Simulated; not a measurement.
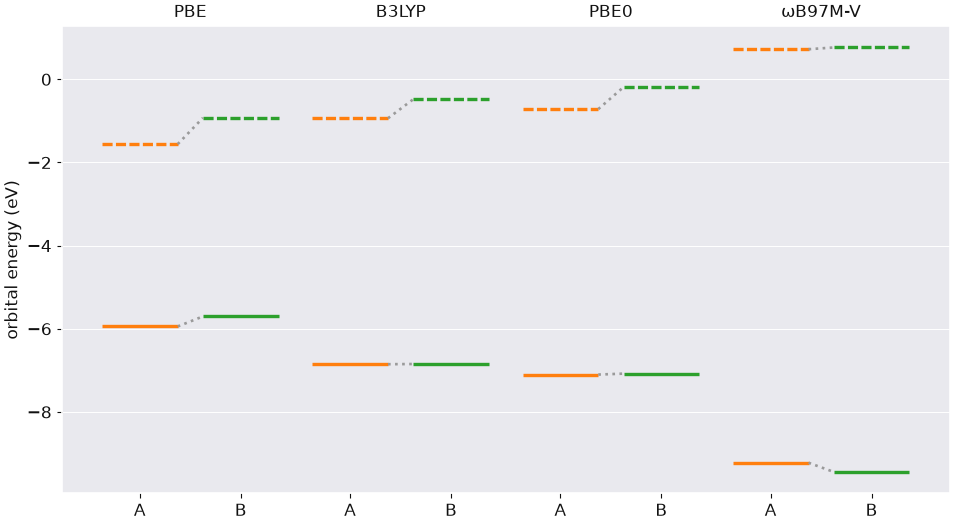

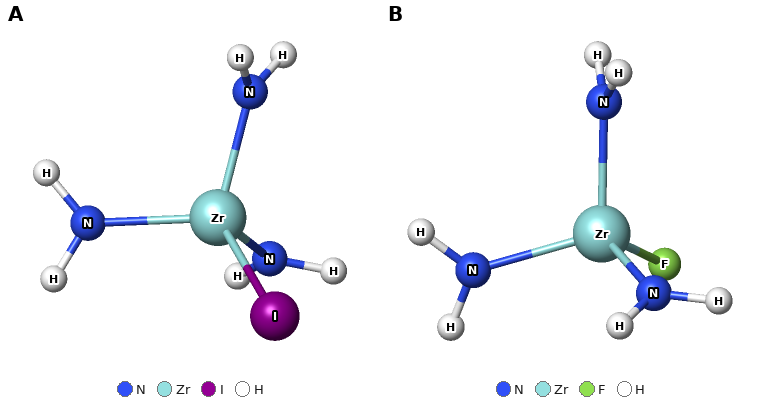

One change: A, ZrN₃H₆I (SMILES [NH2][Zr]([NH2])([NH2])[I]), becomes B, ZrN₃H₆F (SMILES [NH2][Zr]([NH2])([NH2])[F]). I on Zr is replaced by F. HOMO (solid) and LUMO (dashed) computed in def2-TZVPP at PBE0-D4/def2-TZVP geometries, both minima by their frequencies, gas phase. Empty levels above zero depend strongly on the basis.

> What does the change do to HOMO and LUMO?

PBE: the HOMO rises by 0.24 eV, the LUMO rises by 0.63 eV, and the separation goes from 4.39 to 4.78 eV. B3LYP: the HOMO hardly moves, the LUMO rises by 0.46 eV, and the separation goes from 5.91 to 6.37 eV. PBE0: the HOMO rises by 0.02 eV, the LUMO rises by 0.53 eV, and the separation goes from 6.38 to 6.89 eV. ωB97M-V: the HOMO falls by 0.22 eV, the LUMO rises by 0.04 eV, and the separation goes from 9.94 to 10.21 eV.

> Do the functionals agree on the effect?

Not on every direction; the HOMO shift lies between −0.22 and 0.24 eV and the LUMO shift between 0.04 and 0.63 eV, while the separations themselves differ by up to 5.6 eV between functionals.

Caveats: core potentials past krypton; spin-orbit coupling is left out, and with I it can shift these values.
